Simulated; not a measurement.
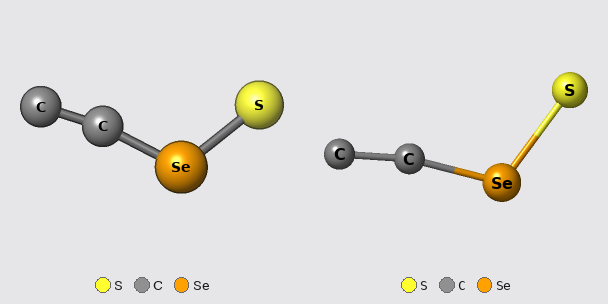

Both panels show the same species.

The computed structure is the end point of a PBE-D4/def2-SVP optimisation. No frequency run is at hand to confirm it as a minimum.

What does the picture show?

It has 4 atoms: 2 carbon, 1 sulfur and 1 selenium (C₂SSe). This geometry has Cs symmetry. All atoms lie on one plane. Coordination, clear cases only: 1 Se bent.

The calculation behind this (4 atoms in its input) took 2.1 min (wall time) on 2 threads of Arm Neoverse V2. The host was shared with other jobs. The program was a development build.
